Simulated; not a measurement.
# Density of states of amorphous Zn₂₀Hg₁₀Se₁₉S₁₁

Amorphous Zn₂₀Hg₁₀Se₁₉S₁₁. The cell has 60 atoms. It was melted and quenched with a classical force field, then relaxed with the functional used here. An RPBE calculation by the program (a plane-wave cutoff of 420 eV and the Γ point alone). The curves show what each element contributes.

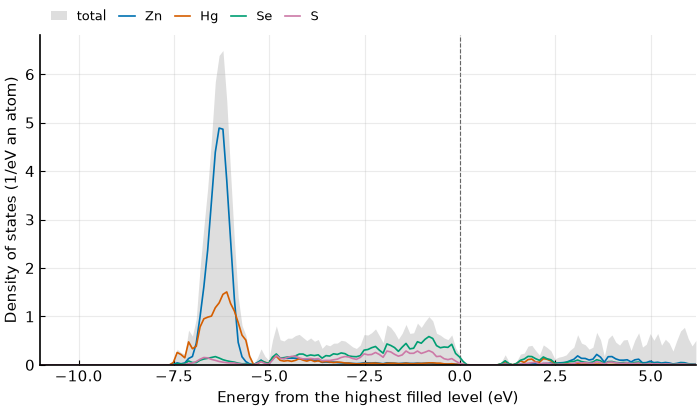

Filled and empty levels are 1.2 eV apart. Only the Γ point was run; other k-points may narrow this a little. The uppermost 1.5 eV of filled states are mostly Se p (about 60 %), then S p (30 %). In the first eV above the gap, Se p has the largest share (about 40 %). The coloured curves come from projections on atomic orbitals, which miss part of the empty states. Gaps from RPBE are as a rule too small. Spin–orbit coupling is left out. Another cell of the same composition would give somewhat different levels, above all at the edges of the gap, where single levels can stand apart from the rest.

Cost of the run (SCF and DOS, RPBE, Zn20Hg10Se19S11, 60 atoms, k-mesh 1×1×1, cutoff 420 eV): 76 s of wall time on 4 threads of Arm Neoverse N1, shared host.
